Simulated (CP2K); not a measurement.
# Phosphoric acid: bond lengths and angles

Phosphoric acid (PH₃O₄), its geometry optimised with PBE in CP2K. Hydrogen atoms carry no label.

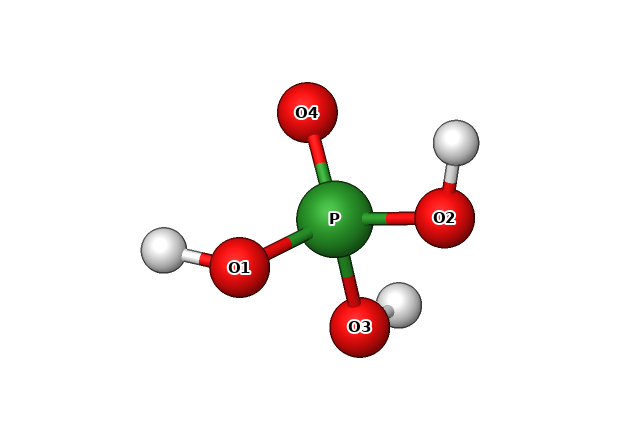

The atoms other than hydrogen don't lie in one plane. Among the bonds without hydrogen the shortest is a P–O bond with 1.471 Å, the longest a P–O bond with 1.598 Å. The four neighbours of P form a tetrahedron.

| bond | length (Å) |
| --- | --- |
| O1–P | 1.596 |
| P–O2 | 1.598 |
| P–O3 | 1.598 |
| P–O4 | 1.471 |

```
  angle  degrees
O1–P–O2    102.0
O1–P–O3    101.7
O1–P–O4    116.0
O2–P–O3    101.6
O2–P–O4    116.5
O3–P–O4    116.7
```

Cost of the run (CP2K, relaxation, PBE, H3O4P, 8 atoms, basis TZV2P-MOLOPT): 2.2 min of wall time on 2 threads of Arm Neoverse V2, shared host.
